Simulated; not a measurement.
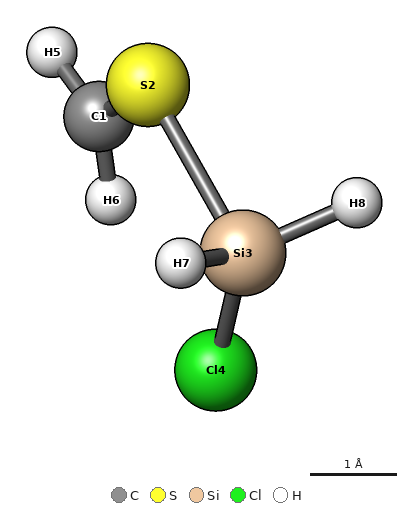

CH$_{4}$ClSSi (charge +1), before the relaxation. A ball-and-stick model, seen from a free direction.

The run was meant to prepare an end point of a later path (torsion) calculation, from a guessed geometry; whether the relaxed structure still is that end point isn't judged here.

Theory: RKS B3LYP-D4/def2-SVP.

Input file:
```yaml
crystal:
  periodic: [false, false, false]
  atoms:
    - { symbol: C, position_ang: [-0.51861, 1.3902, 0.85351] }
    - { symbol: S, position_ang: [-0.44396, -0.17066, 1.24409] }
    - { symbol: Si, position_ang: [0.43781, -1.25704, -0.66965] }
    - { symbol: Cl, position_ang: [0.61351, 0.13657, -2.04757] }
    - { symbol: H, position_ang: [-0.89176, 2.10072, 1.57952] }
    - { symbol: H, position_ang: [-0.21335, 1.77205, -0.11135] }
    - { symbol: H, position_ang: [-0.63466, -2.22629, -0.81146] }
    - { symbol: H, position_ang: [1.65101, -1.74555, -0.03709] }
total_charge: 1
basis:
  gaussian: { orbitals: def2-SVP }
hamiltonian:
  xc: b3lyp
  dispersion: d4
relax:
  f_tol: 0.015
  max_steps: 40
output:
  orbitals: {}
```

Launched with:
```bash
dft run input.yaml --threads 1 --pin off --max-ram 2048MiB --backend cpu --events-out ev --progress --plain --runs-dir out
```

What does the optimiser find from here?

Answer. The largest moves after the best rigid fit, 0.074 Å, are those of Si3 and H8. Largest moves by element: Si 0.074 Å, H 0.073 Å, S 0.051 Å, Cl 0.036 Å, C 0.017 Å. Near-neighbour distances that change, for instance: Si3–Cl4 1.968 → 2.036 Å, S2–Si3 2.371 → 2.331 Å, Si3–H7 1.452 → 1.476 Å, C1–H5 1.082 → 1.099 Å. Among the angles between lasting bonds that change: S2–Si3–H7 96.3° → 101.0°, S2–Si3–H8 96.5° → 101.0°, Cl4–Si3–H7 118.0° → 114.2°. The energy falls by 2.46 kcal/mol in 8 accepted moves (10 points after the start). Largest force component: 1.5 eV/Å at the start, 0.009 eV/Å at the end. The line search rejected the trial steps at points 2, 4 of the run, counted from 0. The run took 15 s on 1 thread of AMD EPYC 9R45 96-Core Processor (Zen 5) (shared host), peak memory 0.2 GiB.

Final geometry:

```xyz
8

C    -0.5281    1.4021    0.8465
S    -0.4091   -0.1589    1.2797
Si    0.4213   -1.2639   -0.5976
Cl    0.6425    0.1559   -2.0395
H    -0.9039    2.1158    1.5925
H    -0.2517    1.7714   -0.1512
H    -0.6647   -2.2280   -0.8590
H     1.6937   -1.7945   -0.0713
```

After the run, drawn alike:

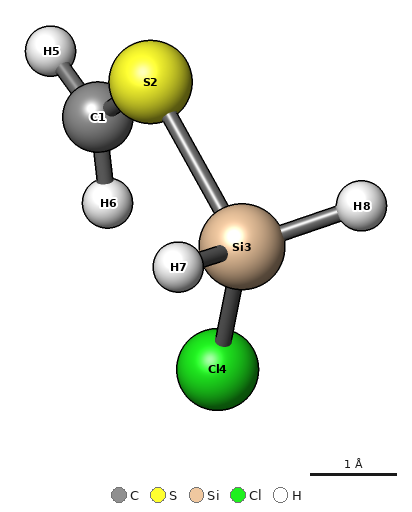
